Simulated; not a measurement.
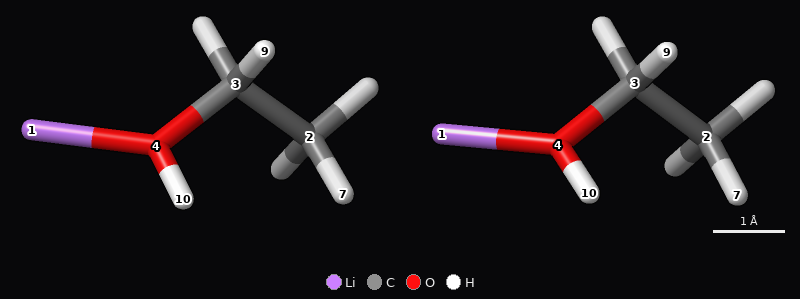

Two geometries of C2H6LiO (charge +1) (coarse preliminary run), drawn at one scale. One is the start of a relaxation, the other its converged end. A stick model, seen at a tilt.

All numbers below come from an electronic-structure code, RKS PBE-D4/def2-SVP. Settings: force threshold 0.03 eV/Å; at most 250 steps.

**Which one is relaxed?**

The left one is the relaxed one. The largest move after the best rigid fit is that of the Li atom, 0.26 Å. By element the largest moves are Li 0.26 Å, H 0.14 Å, O 0.06 Å, C 0.05 Å. Near-neighbour distances that change, for instance: Li–O 1.742 → 1.801 Å, C–O 1.449 → 1.474 Å, C–H 1.088 → 1.108 Å, H–O 0.969 → 0.979 Å. Among the angles between lasting bonds that change: Li–O–H 132.2° → 124.5°, Li–O–C 123.3° → 128.2°, C–O–H 104.0° → 107.3°. Over 6 geometry steps the energy falls by 0.087 eV. Largest force component: 0.76 eV/Å at the start, 0.0041 eV/Å at the end.

Time and hardware: the run behind this (10 atoms in its input) needed 4.3 s (wall time) on 4 threads of Intel Xeon Platinum 8488C. Command: `dft run in.yaml --threads 4 --pin off --events-out ev --progress --plain --max-ram 9574MiB`. The host was shared with other jobs. The program was a development build.
